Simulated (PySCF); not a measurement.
## Electronic structure of C6H6N2Si in real space

```yaml
atoms:
  - { symbol: N, position_ang: [3.6010, -1.2120, -0.7244] }
  - { symbol: C, position_ang: [2.5281, -0.8428, -0.5495] }
  - { symbol: C, position_ang: [1.2443, -0.3474, -0.3007] }
  - { symbol: C, position_ang: [0.1469, -0.8005, -0.9162] }
  - { symbol: C, position_ang: [-1.1736, -0.1889, -0.5393] }
  - { symbol: C, position_ang: [-1.9052, -1.1634, 0.2411] }
  - { symbol: N, position_ang: [-2.4757, -1.9222, 0.8772] }
  - { symbol: C, position_ang: [-0.9541, 1.0930, 0.2923] }
  - { symbol: Si, position_ang: [0.8458, 1.0314, 0.9390] }
  - { symbol: H, position_ang: [0.1497, -1.5999, -1.6448] }
  - { symbol: H, position_ang: [-1.7679, 0.0102, -1.4403] }
  - { symbol: H, position_ang: [-1.6934, 1.1599, 1.0887] }
  - { symbol: H, position_ang: [-1.1068, 1.9615, -0.3486] }
  - { symbol: H, position_ang: [1.5914, 2.2618, 0.6839] }
  - { symbol: H, position_ang: [0.9651, 0.5672, 2.3196] }
```

Geometry: GFN2-xTB.

These are results of CAM-B3LYP/def2-SVPD, SCF density, gas phase in PySCF 2.14.0, not measurements.

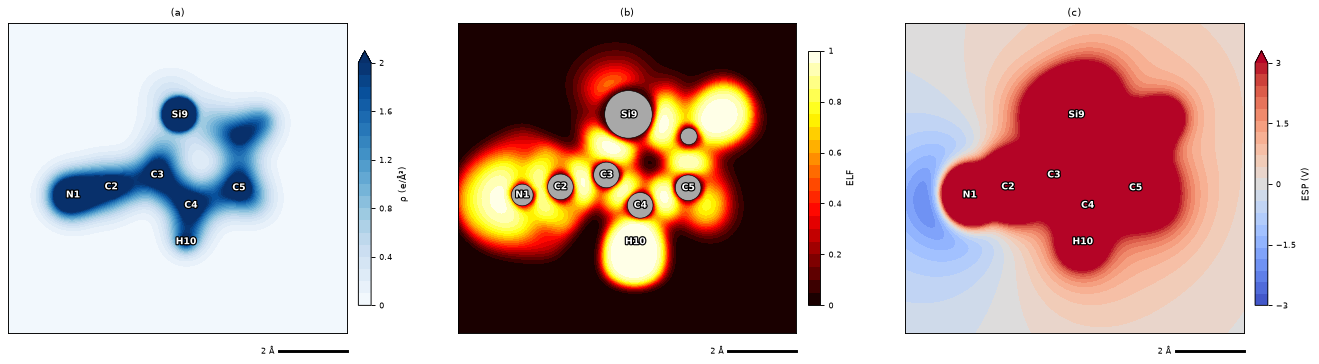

Figure 1. (a) electron density; (b) electron localisation function; (c) molecular electrostatic potential on the plane of atoms C2, C3 and C4. Grey discs cover the atomic cores in the ELF map.

Describe what can be read from this map.

The section cuts through N, C, Si and H sites.
C–N (1.15 Å): the density is about 3.6 e/Å³ at the midpoint; the ELF peaks at about 0.85 between the atoms (a short, multiple covalent bond).
C–C (1.34 Å): the density is about 2.3 e/Å³ at the midpoint; the ELF peaks at about 0.90 between the atoms: a short, multiple covalent bond.
C–Si (1.90 Å): ρ at the midpoint is about 0.91 e/Å³; the ELF peaks at about 0.95 between the atoms: a covalent bond.
C–H (1.08 Å): ρ at the midpoint is about 2 e/Å³; the ELF climbs to about 1 towards the hydrogen, as it does in any bond to H; an ordinary covalent bond to hydrogen.
C–C (1.40 Å): ρ at the midpoint is about 2 e/Å³; the ELF peaks at about 0.95 between the atoms, as expected for a covalent bond.
The ELF also peaks beside N1, away from the bonds: lone-pair regions.
In this plane, outside the dense part of the molecule, the potential is most negative (−2.1 V) near N1.

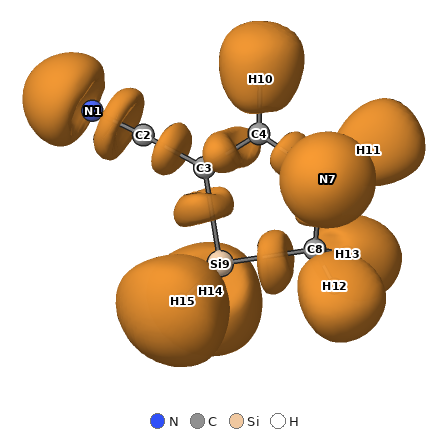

Figure 2. Isosurface of the ELF at 0.8 (orange), seen at an oblique angle. Only the valence region is drawn (cores and ρ < 0.01 e/Å³ removed).

What do the ELF domains correspond to?

At this value the surface marks out five regions between bonded C–C atoms (shared pairs), two regions between bonded C–N atoms (shared pairs), two regions between bonded C–Si atoms (shared pairs), six regions around hydrogen nuclei and two lobes on N, pointing away from the bonds (lone pairs).


C–N (1.14 Å): the ELF peaks at about 0.85 between the atoms (a multiple bond).

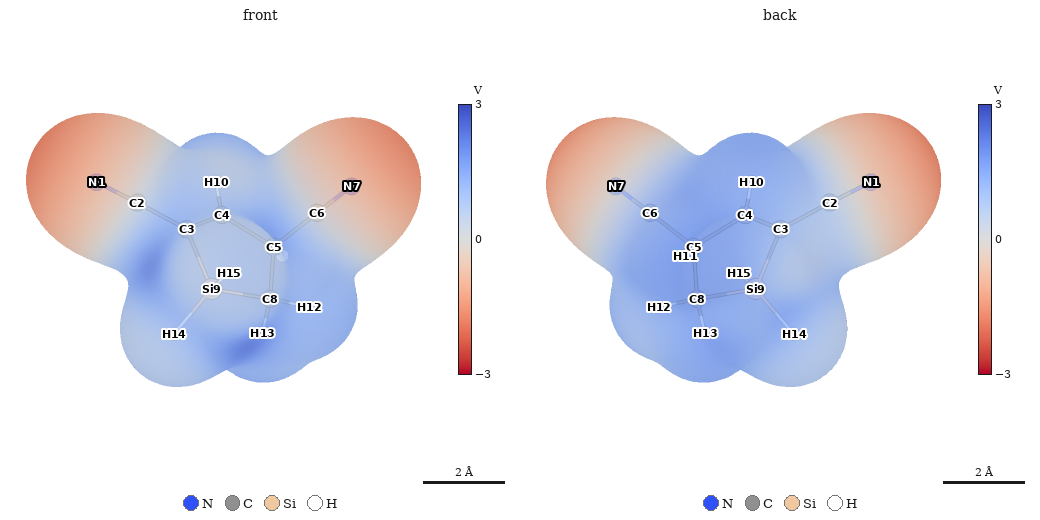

Figure 3. The electrostatic potential painted on the density surface at 0.002 e/bohr³, seen from the front and from behind; red is negative and blue positive.

Which sites attract a positive test charge, and which a negative one?

A positive charge is drawn to the negative regions and a negative charge to the positive ones. The most negative region (about −1.8 V, or −42 kcal/mol for a unit charge) lies over N1, the most positive (about +2.1 V, or +48 kcal/mol for a unit charge) over Si9. N1 is a likely acceptor of a hydrogen bond.

How polar is the molecule by this calculation?

Its dipole moment is 4.88 D.

Run time: the TDDFT CAM-B3LYP/def2-SVPD run behind this (15 atoms in its input) took 85 s (wall time) on one thread of Arm Neoverse V1, with a peak memory of 1.1 GiB. The host was shared, so the time is rough.
